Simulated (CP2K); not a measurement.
**AM1 run of Si2NH7S (SMILES N[SiH2][SiH2]S)**

Aim: the energy difference between two shapes of Si2NH7S at AM1, from 2 runs. 

The results are computed with CP2K 2026.2.

2 further runs of the same task are left out: 1 that didn't finish, 1 set aside as unsound or not needed.

**1. The system as given**

The species is Si2NH7S (11 atoms), meant as a singlet with charge 0. SMILES: `N[SiH2][SiH2]S`. Geometry: relaxed at GFN2-xTB. This is one conformer, not always the lowest.

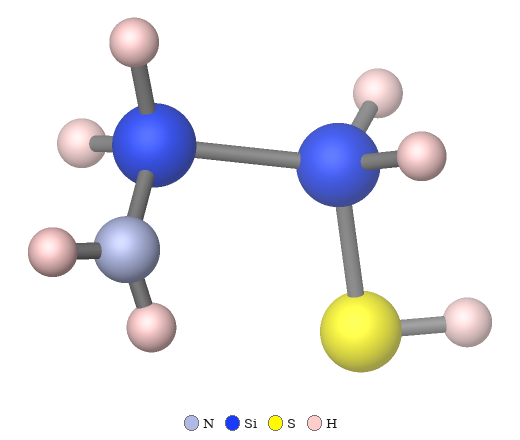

Viewed from a chosen angle; nitrogen light blue, silicon blue, sulfur yellow, hydrogen pink.

**2. Energy and gradient at AM1**

job.inp reads:

```
&GLOBAL
    PROJECT_NAME job
    RUN_TYPE ENERGY_FORCE
    PRINT_LEVEL MEDIUM
&END GLOBAL

&FORCE_EVAL
    METHOD Quickstep
    &DFT
        &QS
            METHOD AM1
            EPS_DEFAULT 1.0E-10
            &SE
                &COULOMB
                    CUTOFF [angstrom] 50
                    RC_RANGE [angstrom] 0
                &END COULOMB
                &EXCHANGE
                    CUTOFF [angstrom] 50
                    RC_RANGE [angstrom] 0
                &END EXCHANGE
            &END SE
        &END QS
        &POISSON
            PERIODIC NONE
            POISSON_SOLVER ANALYTIC
        &END POISSON
        &SCF
            SCF_GUESS ATOMIC
            EPS_SCF 1.0E-07
            MAX_SCF 80
            &DIAGONALIZATION
                ALGORITHM STANDARD
            &END DIAGONALIZATION
            &MIXING
                METHOD DIRECT_P_MIXING
                ALPHA 0.4
            &END MIXING
        &END SCF
        &PRINT
            &MOMENTS
                PERIODIC F
                REFERENCE COM
                MAX_MOMENT 1
            &END MOMENTS
            &MO ON
                ENERGIES T
                OCCUPATION_NUMBERS T
                NDIGITS 6
                &EACH
                    QS_SCF 0
                &END EACH
                ADD_LAST NUMERIC
            &END MO
            &HIRSHFELD OFF
            &END HIRSHFELD
        &END PRINT
    &END DFT
    &SUBSYS
        &CELL
            ABC 19.6 21.8 20
            PERIODIC NONE
        &END CELL
        &COORD
            UNIT bohr
            N     -1.9467581     3.1614362     0.0894218
            Si     0.5482284     1.8083356    -1.4985528
            Si     1.5589296    -1.7801220     0.7434749
            S     -1.8122096    -4.1043529     0.9541605
            H     -2.5844650     4.8763060    -0.4371314
            H     -3.4175130     2.0620880     0.5997613
            H      0.0822409     1.2680440    -4.1920551
            H      2.5720684     3.6921091    -1.3822402
            H      2.3452257    -1.5162784     3.3831200
            H      3.4421172    -3.4350497    -0.4305930
            H     -0.7878646    -6.0325349     2.1706150
        &END COORD
        &TOPOLOGY
            &CENTER_COORDINATES
            &END CENTER_COORDINATES
        &END TOPOLOGY
    &END SUBSYS
    &PRINT
        &FORCES ON
        &END FORCES
    &END PRINT
&END FORCE_EVAL
```

The run is started by

```
$ OMP_NUM_THREADS=1 cp2k.psmp job.inp > job.out
```

Standard output, cut to the lines that bear on the results:

```text
CP2K| version string:                                       CP2K version 2026.2
[...]
 GLOBAL| Method name                                                        CP2K
[...]
 GLOBAL| Run type                                                   ENERGY_FORCE
[...]
                             - Atoms:                                         11
[...]
                             - Spherical basis functions:                     23
[...]
 Number of electrons:                                                         26
[...]
     1 P_Mix/Diag. 0.40E+00    0.0     0.80249699       -19.5201698418 -1.95E+01
[...]
    26 DIIS/Diag.  0.65E-07    0.0     0.00000008       -24.4427259301 -5.68E-14
  *** SCF run converged in    26 steps ***
  Core-core repulsion energy [eV]:                           1413.39683223403745
  Core Hamiltonian energy [eV]:                             -1035.25705889120150
  Two-electron integral energy [eV]:                        -2086.52034225238731
  Electronic energy [eV]:                                   -2078.51723001739538
  Total energy [eV]:                                         -665.12039778335759
  Atomic reference energy [eV]:                               664.91389311690330
  Heat of formation [kcal/mol]:                                -4.76211111558059
[...]
 SE_DIPOLE| Moment [Debye]         -0.86705358      -0.45590218       0.33620101
 SE_DIPOLE| Derivative [a.u.]       0.00000000       0.00000000       0.00000000
 ENERGY| Total FORCE_EVAL ( QS ) energy [hartree]            -24.442725930056092
 FORCES| Atomic forces [hartree/bohr]
 FORCES|   Atom     x               y               z               |f|
 FORCES|      1 -2.24087246E-02 -3.80605686E-03 -1.39847166E-02   2.66872499E-02
 FORCES|      2 -1.22209273E-02  3.07590840E-02 -4.72702499E-03   3.34337715E-02
 FORCES|      3  2.57304297E-02 -1.42357595E-02  1.09906479E-02   3.13927731E-02
 FORCES|      4 -2.85050548E-02 -1.46801607E-02 -1.12890447E-03   3.20830125E-02
 FORCES|      5  8.05134590E-03 -1.23396899E-02  8.58849763E-03   1.70544542E-02
 FORCES|      6  1.29400792E-02  1.07134529E-02  2.01321922E-04   1.68007218E-02
 FORCES|      7  1.80921472E-03 -2.83737707E-03  3.28777063E-03   4.70461500E-03
 FORCES|      8  6.12533182E-03 -1.31816913E-03 -2.38015995E-03   6.70241905E-03
 FORCES|      9  3.45861502E-03  6.53239795E-03  1.08777111E-03   7.47111015E-03
 FORCES|     10  4.79281557E-03  2.67686667E-03 -2.97657390E-03   6.24473285E-03
 FORCES|     11  2.26874729E-04 -1.46458843E-03  1.04137070E-03   1.81133773E-03
 FORCES| Sum     4.64905892E-16  2.11636264E-16 -6.93889390E-17
 FORCES| Total atomic force                                       5.15501912E-16
[...]
```

It took 0.22 s on 1 thread of Arm Neoverse V2, shared host.

**3. The distorted shape**

calc.inp reads:

```
&GLOBAL
    PROJECT_NAME calc
    RUN_TYPE ENERGY_FORCE
    PRINT_LEVEL MEDIUM
&END

&FORCE_EVAL
    METHOD QS
    &DFT
        &QS
            METHOD AM1
            EPS_DEFAULT 1.0E-10
            &SE
                &COULOMB
                    CUTOFF [angstrom] 50
                    RC_RANGE [angstrom] 0
                &END
                &EXCHANGE
                    CUTOFF [angstrom] 50
                    RC_RANGE [angstrom] 0
                &END
            &END
        &END
        &POISSON
            PERIODIC NONE
            POISSON_SOLVER ANALYTIC
        &END
        &SCF
            SCF_GUESS ATOMIC
            EPS_SCF 1.0E-07
            MAX_SCF 80
            &DIAGONALIZATION
                ALGORITHM STANDARD
            &END
            &MIXING
                METHOD DIRECT_P_MIXING
                ALPHA 0.4
            &END
        &END
        &PRINT
            &MOMENTS
                PERIODIC F
                REFERENCE COM
                MAX_MOMENT 1
            &END
            &MO ON
                ENERGIES T
                OCCUPATION_NUMBERS T
                NDIGITS 6
                &EACH
                    QS_SCF 0
                &END
                ADD_LAST NUMERIC
            &END
            &HIRSHFELD OFF
            &END
        &END
    &END
    &SUBSYS
        &CELL
            ABC 19.4 21.7 20.1
            PERIODIC NONE
        &END
        &COORD
            UNIT bohr
            N     -1.9118737     3.0724056     0.1484607
            Si     0.4324525     1.6907474    -1.5154791
            Si     1.6532288    -1.7832552     0.7006538
            S     -1.7775463    -4.0934605     0.8513840
            H     -2.9173875     4.8802763    -0.4873320
            H     -3.3302889     2.0121690     0.6672642
            H      0.2772323     1.0215047    -4.3589368
            H      2.6146742     3.6269646    -1.4514249
            H      2.4627610    -1.3694089     3.3884415
            H      3.1721377    -3.4016412    -0.4152106
            H     -0.9037464    -5.9446475     2.2541674
        &END
        &TOPOLOGY
            &CENTER_COORDINATES
            &END
        &END
    &END
    &PRINT
        &FORCES ON
        &END
    &END
&END
```

The run is started by

```
$ OMP_NUM_THREADS=1 cp2k.psmp -i calc.inp > calc.out 2>&1
```

Standard output, cut to the lines that bear on the results:

```text
CP2K| version string:                                       CP2K version 2026.2
[...]
 GLOBAL| Method name                                                        CP2K
[...]
 GLOBAL| Run type                                                   ENERGY_FORCE
[...]
                             - Atoms:                                         11
[...]
                             - Spherical basis functions:                     23
[...]
 Number of electrons:                                                         26
[...]
     1 P_Mix/Diag. 0.40E+00    0.0     0.80722039       -19.5451527218 -1.95E+01
[...]
    26 DIIS/Diag.  0.63E-07    0.0     0.00000009       -24.4106004518 -7.11E-15
  *** SCF run converged in    26 steps ***
  Core-core repulsion energy [eV]:                           1416.92027098892572
  Core Hamiltonian energy [eV]:                             -1033.75691171205176
  Two-electron integral energy [eV]:                        -2094.81915667747080
  Electronic energy [eV]:                                   -2081.16649005078716
  Total energy [eV]:                                         -664.24621906186144
  Atomic reference energy [eV]:                               664.91389311690330
  Heat of formation [kcal/mol]:                                15.39693070230599
[...]
 SE_DIPOLE| Moment [Debye]         -0.41914201      -0.64736318       0.13552782
 SE_DIPOLE| Derivative [a.u.]       0.00000000       0.00000000       0.00000000
 ENERGY| Total FORCE_EVAL ( QS ) energy [hartree]            -24.410600451759777
[...]
```

It took 0.22 s on 1 thread of Arm Neoverse V2, shared host.

**4. Outcome**

At AM1:

| quantity | value |
| --- | --- |
| first shape: total energy | -24.44273 Eh |
| first shape: dipole moment | 1.04 D |
| first shape: HOMO energy | -9.47 eV |
| first shape: heat of formation at this unrelaxed shape | -4.8 kcal/mol |
| first shape: largest force on an atom | 1.719 eV/Å |
| distorted shape: total energy | -24.41060 Eh |
| distorted shape: dipole moment | 0.78 D |
| distorted shape: HOMO energy | -9.47 eV |
| distorted shape: heat of formation at this unrelaxed shape | 15.4 kcal/mol |
| distorted shape: largest force on an atom | 5.147 eV/Å |
| energy change with the atoms displaced | 0.874 eV |

With the atoms displaced the energy rises by 0.87 eV (20.2 kcal/mol). The first shape isn't relaxed at this level, so the change isn't measured from a minimum. The largest force (first shape) is 1.72 eV/Å: the shape isn't a stationary point for this species at this level.
